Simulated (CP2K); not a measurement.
# The C K edge of methyl isocyanate in the gas phase

Methyl isocyanate (C₂H₃NO) as a free molecule: its C 1s excitations, computed by linear-response time-dependent DFT in CP2K (PBE with 45 % exact exchange, aug-cc-pVDZ basis) at a relaxed geometry; the core level is corrected by the GW2X method. Each line is drawn as a Gaussian of 0.4 eV full width. Dashed lines mark the ionisation thresholds.

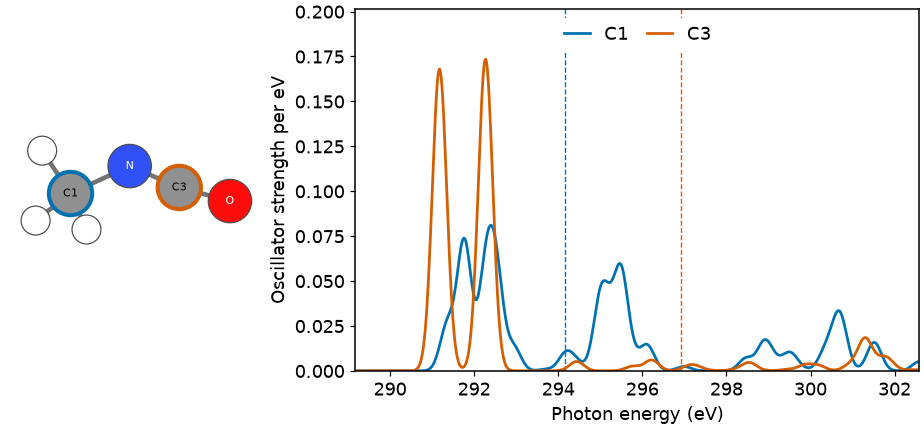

The first maxima lie at 291.2 eV for C3 (bonded to N and O) and 291.8 eV for C1 (bonded to N and three H). The level of C3 is the deepest: its ionisation energy, 296.9 eV, exceeds that of C1 by 2.7 eV. Against measured spectra such C 1s lines come out up to 2.5 eV too high, by how much varies from molecule to molecule. Vibrations aren't included. Past the threshold the finite basis replaces the continuum by separate lines, which shouldn't be read one by one.

Run time: 18 s on 2 threads of Intel Xeon Platinum 8559C (Emerald Rapids), shared host (CP2K, core-level spectrum, PBEh(45%), all-electron, C2H3NO, 7 atoms, basis aug-cc-pVDZ).
